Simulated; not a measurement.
# Ti2NF2 monolayer: phonon inputs changed

Wanted: the effect of changed and faulty phonon settings on Ti2NF2 monolayer.

Program: an electronic-structure code. Level of theory: DFT PBEsol, scalar-relativistic, plane waves, PAW. Results are calculated unless marked as measured.

### Step 1. The starting structure

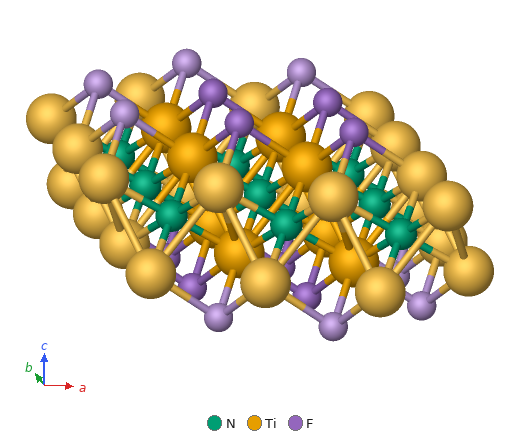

The cell as given, slightly off an axis (nitrogen teal, titanium orange, fluorine purple). 2×2×1 cells are drawn. Some periodic images of atoms are drawn too.

The cell holds 5 atoms: 1 N, 2 Ti and 2 F. Cell: a = 3.015 Å, b = 3.015 Å, c = 33.200 Å, α = 90.0°, β = 90.0°, γ = 120.0°. Vacuum lies along c.

Structure file:

```
N Ti F
1.0
     3.01531    0.00000    0.00000
    -1.50765    2.61133    0.00000
     0.00000    0.00000   33.20000
N Ti F
1 2 2
Direct
  0.00000 0.00000 0.30120
  0.33333 0.66667 0.33327
  0.66667 0.33333 0.26914
  0.66667 0.33333 0.37052
  0.33333 0.66667 0.23189
```

### Step 2. Linear response at the zone centre

The cell comes from relaxations at this level that are not shown. The zone centre comes first: it holds the modes that light can see, as far as symmetry allows. No field response is asked, since the mesh shows no gap.

Contents of input.yaml:

```yaml
crystal:
  lattice:
    - [3.0153097645, 0.0, 0.0]
    - [-1.5076548823, 2.6113348563, 0.0]
    - [0.0, 0.0, 33.2]
  atoms:
    - { symbol: "N", position: [0.0, 0.0, 0.3012048193] }
    - { symbol: Ti, position: [0.3333333333, 0.6666666667, 0.3332737916] }
    - { symbol: Ti, position: [0.6666666667, 0.3333333333, 0.269135847] }
    - { symbol: F, position: [0.6666666667, 0.3333333333, 0.370520269] }
    - { symbol: F, position: [0.3333333333, 0.6666666667, 0.2318893696] }
  periodic: [true, true, false]
kpoints:
  mp_grid: { grid: [18, 18, 1] }
hamiltonian:
  xc: pbesol
scf:
  occupations: { method: methfessel_paxton, width: 0.15 }
output:
  eigenvalues: true
phonons:
  method: dfpt
```

Launch:

```sh
$ dft run input.yaml --threads 8 --pin off --max-ram 14336MiB --backend cpu --events-out ev --progress --plain --runs-dir out
```

Numbers of over 12 decimals in the logs are rounded to 6 here.

Log:

```text
Warning: crystal.symmetry: narrowed to the stabiliser of the run's FFT grids — unitary ops 12 → 6. A phonons.method: dfpt run fills in the rows of the dynamical matrix that it does not solve by its symmetry operations, which is exact only for operations that map its FFT grids onto themselves: filled in by any other, the frequencies could depend on the order in which like atoms are typed, or, by more than the grids' own error, on where the crystal sits among the grids' points. Excluded: 6 operations. The run can therefore solve more perturbations, solve them on more k-points, or both, and cost more. [rest of the remark cut]
Engine: dft, aarch64-unknown-linux-gnu
Pseudopotentials: kind: paw
Pseudopotential: N, paw, valence charge 5, recommended cutoff 420 eV (normal), N.paw
Pseudopotential: Ti, paw, valence charge 12, recommended cutoff 420 eV (normal), Ti.paw
Pseudopotential: F, paw, valence charge 7, recommended cutoff 420 eV (normal), F.paw
Functional definition: PBEsol
  exchange = pbesol_x
  correlation = pbesol_c
Crystal: 5 atoms, lattice volume = 261.416 Å³
Basis set: ecut = 420 eV, 5007 PW (Γ), exchange–correlation on 48×48×450 points (8 copies of the dense FFT grid, shifted against one another)
Bands: 27, of which v1, the nominal top of the filled ones, is band 22 counted from 1 (21 counted from 0)
Symmetry: 12 space group operations
k-points: 91 of 324 (irreducible under 2 space group operations, time reversal used)
Non-local potential: N, projectors of the file, l = 0: 2, l = 1: 2, l = 2: 1
Non-local potential: Ti, projectors of the file, l = 0: 3, l = 1: 2, l = 2: 3, l = 3: 1
Non-local potential: F, projectors of the file, l = 0: 2, l = 1: 2, l = 2: 1
PAW form: soft (Blöchl's): semilocal exchange-correlation on the pseudo side does not see the compensation charge
PAW frozen core: N, regenerated for the run's functional, and the local potential with it (the file was generated under x = pbe(κ = 0.804, μ = 0.219515), c = pbe(β = 0.066725))
PAW frozen core: Ti, regenerated for the run's functional, and the local potential with it (the file was generated under x = pbe(κ = 0.804, μ = 0.219515), c = pbe(β = 0.066725))
PAW frozen core: F, regenerated for the run's functional, and the local potential with it (the file was generated under x = pbe(κ = 0.804, μ = 0.219515), c = pbe(β = 0.066725))
PAW one-centre angular grid: N, 110 points (default); XC on 64 Gauss nodes
PAW one-centre angular grid: Ti, 590 points (default); XC on 64 Gauss nodes
PAW one-centre angular grid: F, 110 points (default); XC on 64 Gauss nodes
Initial density: superposition of atomic densities (neutral atoms: chi_scale 0, normalization atom), corrected by the library's trained network
Initial wavefunctions: pseudopotential atomic-orbital guess
Functional: x = pbesol(κ = 0.804, μ = 0.123457), c = pbesol(β = 0.046)
SCF iter   1: F=—  HF=-6934.511699 eV  |F-HF|=—  |Δ(HF+E_count)|=         —  Δρ=5.57e-3  dr2=5.40e-2  ethr=1.77e-3  ⟨swp⟩=10.7  Hψ=17143  notcnv=0
preconditioner: auto → LDOS  [metal: Δε(μ)=0.020 eV  Ē_g=11.169 eV  σ=0.150 eV  W_gap=0.11  n_scr=20 (ndim 8)  ℏωp=11.9 eV  f_vac=0.786  D(μ)=2.13/eV (n_scr^D=12)  β→1.0]
SCF iter   2: F=—  HF=-6934.511865 eV  |F-HF|=—  |Δ(HF+E_count)|=   1.66e-4  S|Δr|=    0.00e0  Δρ=4.85e-3  dr2=3.34e-2  ethr=1.26e-4  ⟨swp⟩=3.0  Hψ=6965  notcnv=0  defer=56
SCF iter   3: F=—  HF=-6934.500846 eV  |F-HF|=—  |Δ(HF+E_count)|=   1.10e-2  S|Δr|=    0.00e0  Δρ=4.20e-4  dr2=3.50e-4  ethr=7.77e-5  ⟨swp⟩=3.4  Hψ=5830  notcnv=0  defer=56
SCF iter   4: F=—  HF=-6934.501014 eV  |F-HF|=—  |Δ(HF+E_count)|=   1.67e-4  S|Δr|=    0.00e0  Δρ=1.36e-4  dr2=3.98e-5  ethr=8.14e-7  ⟨swp⟩=3.7  Hψ=5728  notcnv=0  defer=56
SCF iter   5: F=—  HF=-6934.501033 eV  |F-HF|=—  |Δ(HF+E_count)|=   1.90e-5  S|Δr|=    0.00e0  Δρ=3.13e-5  dr2=1.46e-6  ethr=9.27e-8  ⟨swp⟩=3.0  Hψ=4810  notcnv=0  defer=56
SCF iter   6: F=—  HF=-6934.501025 eV  |F-HF|=—  |Δ(HF+E_count)|=   7.22e-6  S|Δr|=    0.00e0  Δρ=1.21e-5  dr2=3.20e-7  ethr=3.39e-9  ⟨swp⟩=3.7  Hψ=5857  notcnv=0  defer=56
SCF iter   7: F=—  HF=-6934.501026 eV  |F-HF|=—  |Δ(HF+E_count)|=   3.42e-7  S|Δr|=    0.00e0  Δρ=2.61e-6  dr2=8.01e-9  ethr=7.44e-10  ⟨swp⟩=3.0  Hψ=4292  notcnv=0  defer=56
SCF iter   8: F=—  HF=-6934.501026 eV  |F-HF|=—  |Δ(HF+E_count)|=   1.79e-7  S|Δr|=    0.00e0  Δρ=7.58e-7  dr2=1.33e-9  ethr=1.86e-11  ⟨swp⟩=3.5  Hψ=5779  notcnv=0  defer=56
SCF iter   9: F=—  HF=-6934.501026 eV  |F-HF|=—  |Δ(HF+E_count)|=   2.11e-8  S|Δr|=    0.00e0  Δρ=1.75e-7  dr2=5.15e-11  ethr=3.10e-12  ⟨swp⟩=3.1  Hψ=5218  notcnv=0  defer=56
SCF iter  10: F=-6934.501026 eV  HF=-6934.501026 eV  |F-HF|=1.55e-11  |Δ(HF+E_count)|=  8.19e-10  S|Δr|=    0.00e0  Δρ=2.85e-8  dr2=1.14e-12  ethr=1.00e-12  ⟨swp⟩=17.5  Hψ=20078  notcnv=0
SCF 1 converged in 10 iterations: F = -6934.501026 eV  dr2 = 1.14e-12
  greatest PAW one-centre occupation: 0.999 electrons in one spin orbital (limit 2), on the Ti atom at site 2 (counted from 0), in its partial waves of l = 0
DFPT response loops at Γ: preconditioner auto → none (partly filled bands, converged f_vac=0.786); β = 0.50; Broyden in place of MSR1
SCF converged after 10 iterations
Stability not checked: this state was not tested for a lower state beside it, because cold or Methfessel-Paxton smearing, or corrected tetrahedra, fill the levels in a way that the test cannot read (fill_not_monotonic; see scf.lower_state_search)
Free energy (F): -6934.501026 eV
Harris-Foulkes:  -6934.501026 eV  (|F-HF|=1.55e-11)
Internal energy: -6934.498284 eV  (E = F + TS)
E sigma→0 (E₀):  -6934.500340 eV
Entropy (-TS):   -0.002742 eV (-0.548 meV/atom)
Fermi energy:    -4.332446 eV
--- Per-component energies (eV) ---
  E_band       = -1087.062935
  E_kinetic    = 1095.728278
  E_local      = -140124.464443  (includes V_loc(G=0)·N_el)
  E_nonlocal   = 211.033698
  E_hartree    = 69374.504320
  E_xc         = -413.575582
  E_vxc        = -526.451410  (∫ρ·V_xc dr)
  E_paw        = -2554.997056  (= ΣΔE_a)
  E_vpaw       = -491.922038  (= ΣTr[D̂ρ^β])
  E_aug_tail   = 0.004270  (compensation charges beyond the density's cutoff)
  E_ewald      = 65476.876479
  E_core_change = 0.391753  (= ΣΔE_core)
  E_smearing   = -0.002742  (= −TS)
  E_closure    = 0.000000  (closes the sum)
  Σ components = -6934.501026   (vs F -6934.501026, Δ=0.00e0)
--- Band table (eV; the first three rows and the last of 91) ---
  k-point 0: bands = [... 18 lower, -9.3216, -9.3216, -5.0252, -5.0252, -4.2954, -2.9845, -2.9845, -2.9612, ... 1 higher]
  k-point 1: bands = [... 18 lower, -9.4196, -9.3506, -5.0867, -4.9694, -4.2956, -3.0626, -2.9840, -2.9053, ... 1 higher]
  k-point 2: bands = [... 18 lower, -9.6169, -9.4269, -5.2657, -4.8094, -4.2738, -3.1494, -2.9596, -2.9399, ... 1 higher]
  k-point 90: bands = [... 18 lower, -10.3228, -9.8512, -5.3216, -4.6982, -3.0368, -2.7906, -2.6195, -2.2155, ... 1 higher]
--- Phonons (Γ-DFPT): 10 representative perturbations + reference, on 91 of 324 k-points (Σ response iterations 55) ---
  ASR residual: 2.447e-5 → 0.000e0 eV/Å²; symmetrization residual: 2.730e-5 eV/Å²
  The last average, over the group as it would stand without the narrowing to the FFT grids, took up to 1.619e-6 eV/Å² of the zone centre's force constants
  ASR residual per site (eV/Å²): 2.45e-5 3.59e-6 5.04e-6 1.89e-5 1.90e-5
  Γ frequencies (cm⁻¹): 0.00 0.00 0.00 202.55 202.55 249.88 283.27 283.27 302.63 302.63 465.02 512.24 601.19 693.39 693.39
  non-analytic LO–TO correction: not included (Born effective charges unavailable; polar crystals: no LO–TO splitting at Γ)
```

The job ended after 2.2 min (8 threads of Arm Neoverse V2, shared host; peak memory 2.5 GiB).

This run has no spin polarisation, although Ti can carry a moment.

This step gave:

| Item | Value |
| --- | --- |
| gap on the k-mesh | 0 eV |
| sum-rule residual before enforcement | 2.45e-5 eV/Å² |
| point group | -3m |
| area per atom | 1.575 Å² |
| highest optical mode at the zone centre (no LO-TO term) | 693.4 cm⁻¹ |
| lowest optical zone-centre mode | 202.6 cm⁻¹ |

Patterns of degenerate modes are one choice out of their space. The modes at Γ (shares of kinetic energy by element, %):

```tsv
mode	frequency (cm⁻¹)	symmetry	N %	Ti %	F %
1	0.0	acoustic	9	65	26
2	0.0	acoustic	9	65	26
3	0.0	acoustic	9	65	26
4	202.6	Eg	0	38	62
5	202.6	Eg	0	38	62
6	249.9	A1g	0	53	47
7	283.3	Eu	3	22	74
8	283.3	Eu	3	22	74
9	302.6	Eg	0	62	38
10	302.6	Eg	0	62	38
11	465.0	A2u	9	18	73
12	512.2	A1g	0	47	53
13	601.2	A2u	81	17	1
14	693.4	Eu	87	13	0
15	693.4	Eu	87	13	0
```

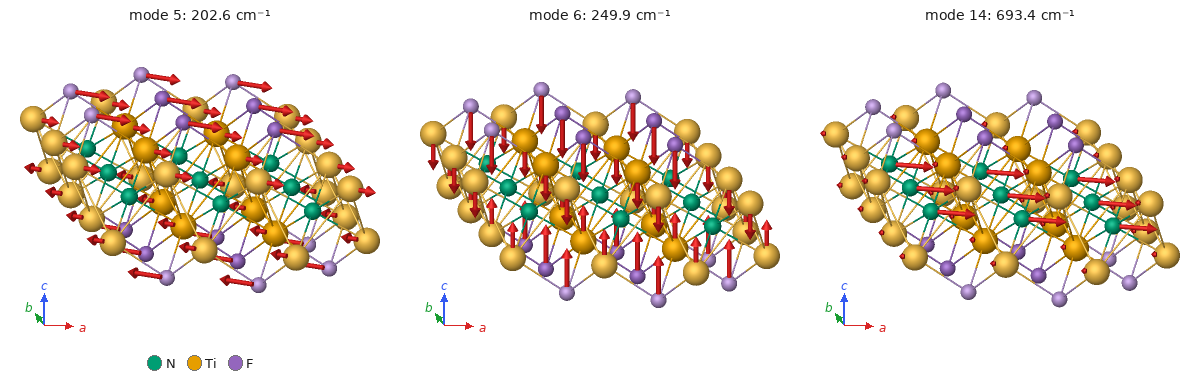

Displacement patterns of modes 5, 6 and 14 at Γ; arrows are exaggerated. 2×2×1 cells are drawn. Some periodic images of atoms are drawn too.

Before it was imposed, the acoustic sum rule was missed by 2.4e-5 eV/Å². Small misses are needed for a sound result but don't prove that mesh and cutoff are converged. The lowest optical mode is real, 203 cm⁻¹.

### Step 3. Response at finite wavevector

Stability and thermal properties need the whole zone. Linear response on a 4×4×1 q mesh gives force constants as far as a supercell of that size would.

input.yaml, as its differences from that of step 2:

```diff
@@ -13,3 +13,3 @@
 kpoints:
-  mp_grid: { grid: [18, 18, 1] }
+  mp_grid: { grid: [20, 20, 1] }
 hamiltonian:
@@ -22 +22,10 @@
   method: dfpt
+  qmesh: [4, 4, 1]
+  temperatures: { t_max: 1000, t_step: 50 }
+  qpath:
+    path:
+      - [0.0, 0.0, 0.0]
+      - [0.5, 0.0, 0.0]
+      - [0.33333333, 0.33333333, 0.0]
+      - [0.0, 0.0, 0.0]
+    npoints: 10
```

Log:

```text
[...]
Crystal: 5 atoms, lattice volume = 261.416 Å³
Basis set: ecut = 420 eV, 5007 PW (Γ), exchange–correlation on 48×48×450 points (8 copies of the dense FFT grid, shifted against one another)
Bands: 27, of which v1, the nominal top of the filled ones, is band 22 counted from 1 (21 counted from 0)
Symmetry: 12 space group operations
k-points: 44 of 400 (irreducible under 6 space group operations, time reversal used)
[...]
SCF iter   1: F=—  HF=-6934.515623 eV  |F-HF|=—  |Δ(HF+E_count)|=         —  Δρ=5.57e-3  dr2=5.40e-2  ethr=1.77e-3  ⟨swp⟩=10.8  Hψ=8215  notcnv=0
[...]
SCF iter  10: F=-6934.504927 eV  HF=-6934.504927 eV  |F-HF|=1.18e-10  |Δ(HF+E_count)|=   1.13e-9  S|Δr|=    0.00e0  Δρ=3.59e-8  dr2=2.67e-12  ethr=1.00e-12  ⟨swp⟩=17.4  Hψ=9651  notcnv=0
SCF 1 converged in 10 iterations: F = -6934.504927 eV  dr2 = 2.67e-12
[...]
phonons: the bands overlap, so this run is a metal and interpolates without the dipole-dipole term. If the crystal is really an insulator or semiconductor, its LO-TO splitting is missing
NSCF: frozen V_eff on 44 k-points
[...]
DFPT response loops at q = (0, 0, 0) (fractional): preconditioner auto → none (partly filled bands, converged f_vac=0.786); β = 0.50; Broyden in place of MSR1
[...]
SCF converged after 10 iterations
[...]
Free energy (F): -6934.504927 eV
[...]
Internal energy: -6934.506371 eV  (E = F + TS)
E sigma→0 (E₀):  -6934.505288 eV
Entropy (-TS):   0.001444 eV (0.289 meV/atom)
Fermi energy:    -4.344349 eV
[...]
--- Band table (eV; the first three rows and the last of 44) ---
  k-point 0: bands = [... 18 lower, -9.3199, -9.3199, -5.0247, -5.0247, -4.2956, -2.9843, -2.9843, -2.9613, ... 1 higher]
  k-point 1: bands = [... 18 lower, -9.4000, -9.3435, -5.0745, -4.9793, -4.2962, -3.0529, -2.9843, -2.9036, ... 1 higher]
  k-point 2: bands = [... 18 lower, -9.6029, -9.4072, -5.2209, -4.8483, -4.2818, -3.1349, -2.9669, -2.9329, ... 1 higher]
  k-point 43: bands = [... 18 lower, -10.5426, -9.8611, -4.6665, -4.2363, -4.0829, -2.6245, -2.5049, -2.4804, ... 1 higher]
--- Phonons (Γ-DFPT): 10 representative perturbations + reference (Σ response iterations 51) ---
  ASR residual: 8.435e-5 → 0.000e0 eV/Å²; symmetrization residual: 1.093e-5 eV/Å²
[...]
ASR residual per site (eV/Å²): 8.44e-5 1.63e-5 2.65e-5 6.89e-6 2.25e-5
[...]
--- Phonons (arbitrary-q DFPT): 4 irreducible q on the 4×4×1 mesh ---
  q = [0.0000, 0.0000, 0.0000] (star 1, of the zone-centre solve; hermiticity 9.26e-7, symmetrization 5.58e-11, taken by the last average 3.34e-7): -0.00 -0.00 -0.00 202.45 202.45 261.26 283.25 283.25 308.62 308.62 467.37 517.66 602.84 694.84 694.84
  q = [0.0000, 0.2500, 0.0000] (star 6, 15 solved perturbations on 210 of 400 k-point pairs; hermiticity 7.77e-7, symmetrization 1.47e-10, taken by the last average 1.07e-6): 108.33 132.20 196.05 207.01 233.28 257.12 281.53 284.17 301.45 350.92 430.90 441.62 594.75 684.85 691.68
[...]
q = [0.2500, 0.2500, 0.0000] (star 6, 10 solved perturbations in 3050 linear systems a pass and spin channel, the states on 400 of 400 k-point pairs; hermiticity 3.96e-7, symmetrization 8.99e-11, taken by the last average 3.81e-7): 187.19 190.74 222.76 235.58 247.57 254.84 268.03 276.09 302.29 336.04 391.24 401.02 598.14 665.63 693.08
  sum rule: each row above includes the acoustic sum rule's correction from the zone centre's row sums; it moved no ω² by more than (1.28 cm⁻¹)²
  mesh force constants: q→R imaginary residual 4.61e-18; ASR residual 8.435e-5 → 0.000e0 eV/Å²; symmetrization residual 2.487e-14 eV/Å²
  interpolated dispersion: 31 rows × 15 modes
  density of states and harmonic sums: on the 24×24×1 q-mesh, interpolated from the force constants of a 4×4×1 supercell (no non-analytic term)
  largest difference from the sums on the solved wave vectors: F 4.60e-2 eV, S 6.17e-5 and C_V 1.57e-5 eV/K
  zero-point energy: 0.323751 eV/cell   skipped modes (ω ≤ 0): 3   left out of the sums: 3.47e-4 of the cell's modes: C_V's classical limit lies that fraction below 3 k_B per atom; for a crystal, a wire or a layer, F and S can be off by more, and a phonons.interpolated_qmesh denser along its periods is the remedy for the sampling
```

It took 17 min on 8 threads; peak memory 5.7 GiB; 2.2 h of CPU time.

Numbers from this step:

| Property | Result |
| --- | --- |
| sum-rule residual before enforcement | 8.44e-5 eV/Å² |
| lowest frequency on the path | 0 cm⁻¹ |
| highest frequency on the path or at a solved wavevector | 696.7 cm⁻¹ |
| mean frequency | 348.2 cm⁻¹ |
| highest optical mode at the zone centre (no LO-TO term) | 694.8 cm⁻¹ |
| lowest optical zone-centre mode | 202.4 cm⁻¹ |
| lowest mode on the q mesh (acoustic modes at Γ apart) | 108.3 cm⁻¹ |
| zero-point energy per atom | 64.75 meV |
| heat capacity at 300 K | 19.52 J/(mol atoms K) |
| vibrational entropy at 300 K | 18.37 J/(mol atoms K) |
| edges of the widest gap between branches, on path and mesh | 517.7, 594.5 cm⁻¹ |

Frequencies (cm⁻¹) solved at each irreducible wavevector; negative means imaginary. Frequencies by wavevector, by row:

```tsv
q in reciprocal lattice units	star	mode 1	mode 2	mode 3	mode 4	mode 13	mode 14	mode 15
0 0 0	1	0	0	0	202.4	602.8	694.8	694.8
0 0.25 0	6	108.3	132.2	196.1	207	594.8	684.9	691.7
0 -0.5 0	3	184.9	201.4	208.6	251.6	595.6	667.8	688.9
0.25 0.25 0	6	187.2	190.7	222.8	235.6	598.1	665.6	693.1
```

Symmetry leaves 4 wavevectors to solve. The lowest mode among them, the acoustic zeros apart, lies at q = (0, 0.25, 0) and is real, 108 cm⁻¹.

### Step 4. Test: fixed occupations

The change under test: fixed occupations. Fixed occupations suit insulators. Against the base run the input also has a 2×2×1 q mesh, a 18×18×1 k mesh and a cap on SCF iterations.

input.yaml, as its differences from that of step 3:

```diff
@@ -13,3 +13,3 @@
 kpoints:
-  mp_grid: { grid: [20, 20, 1] }
+  mp_grid: { grid: [18, 18, 1] }
 hamiltonian:
@@ -17,3 +17,4 @@
 scf:
-  occupations: { method: methfessel_paxton, width: 0.15 }
+  occupations: { method: fixed }
+  max_iter: 100
 output:
@@ -22,3 +23,3 @@
   method: dfpt
-  qmesh: [4, 4, 1]
+  qmesh: [2, 2, 1]
   temperatures: { t_max: 1000, t_step: 50 }
```

Log:

```text
Error: inconsistent input (scf.occupations.method, magnetization): a σ = 0 step fill (method: fixed, or a smearing width below the step floor) cannot realise an odd electron count (43) without a locked total moment — the per-k integer fill puts the same N_el/2 bands in each spin channel; set magnetization.spin_polarized: true with magnetization.spin_locking.lock_magnetization: hard and an odd magnetization.initial_magnetization (the unpaired electron then fills one channel), or use a smearing method with a finite width, such as fermi_dirac
```

The job ended after 0.07 s (8 threads; peak memory 0.09 GiB).

The input was rejected at the start.

The program's message: “Error: inconsistent input (scf.occupations.method, magnetization): a σ = 0 step fill (method: fixed, or a smearing width below the step floor) cannot realise an odd electron count (43) without a locke …”

The fault put into the input: fixed occupations on a metal.

(Continued in part 2 of 2.)

[Logs are printed without paths, hosts, clocks, repeated set-up lines and the standing remarks that a program may print on its own settings, such as how far it seeks lower states.]

[Hosts, paths, dates, database ids (printed as entryN), source tags and the programs' standing remarks are cut or masked in the printed files.]
